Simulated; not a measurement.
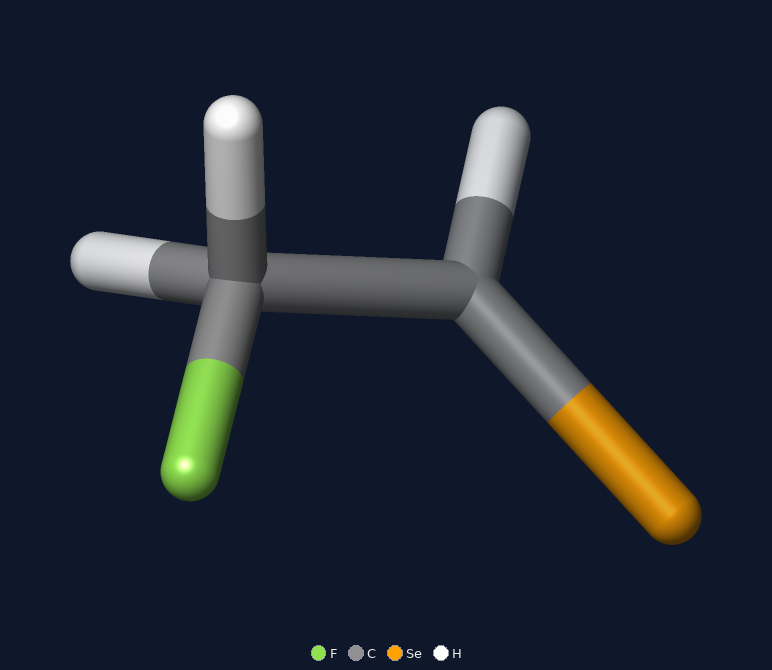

The structure as it stands in the input.

Input file:

```yaml
crystal:
  periodic: [false, false, false]
  atoms:
    - {symbol: F, position_ang: [-1.461424, 0.792068, 0.210374]}
    - {symbol: C, position_ang: [-0.120404, 0.571495, 0.296795]}
    - {symbol: C, position_ang: [0.326825, -0.689479, -0.335162]}
    - {symbol: Se, position_ang: [-0.666173, -1.872410, -1.148368]}
    - {symbol: H, position_ang: [0.408684, 1.412958, -0.174483]}
    - {symbol: H, position_ang: [0.169690, 0.560354, 1.357838]}
    - {symbol: H, position_ang: [1.404001, -0.843086, -0.252693]}
basis:
  gaussian: {orbitals: "6-31G*"}
hamiltonian: {xc: {name: PBE}}
md: {timestep: 0.5 fs, n_steps: 20, ensemble: nve, temperature: 1000, initial_velocities: maxwell_boltzmann, seed: 701}
```

It was started with:

```sh
dft run in.yaml --threads 2 --pin off --events-out ev --progress --plain --max-ram 4352MiB
```

What the program printed (its end):

```
mean field -70164.81090922 eV, -2578.5092414967 hartree, gradient 1.1e-5 eV, S^2 0.000000; 1 other end points of the search recorded, 0 dependent functions left out
the calculation of the forces begins
reference -70164.81093409 eV, -2578.5092424108 hartree; 29, 29 occupied and 57, 57 virtual orbitals, 958 factors
md step    20: t =    10.00 fs  T =   676.6 K  F+E_penalty+E_count = -70164.81090922 eV  E_kin = 0.437303 eV  conserved = -70164.37360638 eV  (50 SCF iters)
Total energy: -70164.81093409 eV, -2578.5092424108 hartree
Atom 0 at    -1.454627     0.858918     0.236891 Å, force    -0.435131     0.079163     0.441470 eV/Å
Atom 1 at    -0.114855     0.620809     0.338508 Å, force     0.796789     1.332417     0.616351 eV/Å
Atom 2 at     0.280960    -0.655453    -0.317629 Å, force     1.212944     0.354981    -0.574870 eV/Å
Atom 3 at    -0.662975    -1.905317    -1.165025 Å, force    -0.072428     0.349032     0.344722 eV/Å
Atom 4 at     0.423478     1.598902    -0.073650 Å, force    -0.458413    -1.853513     0.303118 eV/Å
Atom 5 at     0.268144     0.581756     1.450520 Å, force    -0.761986    -0.037126    -1.281892 eV/Å
Atom 6 at     1.392478    -0.725374    -0.346993 Å, force    -0.281775    -0.224955     0.151101 eV/Å
Dipole moment:     0.455242     0.308534     0.226064 e Å
```

Self-consistency was reached.

Time and hardware: the calculation behind this (7 atoms in its input) took 28 s (wall time) on 2 threads of Arm Neoverse V1. The host was shared, so the time is rough. The program was a development build.
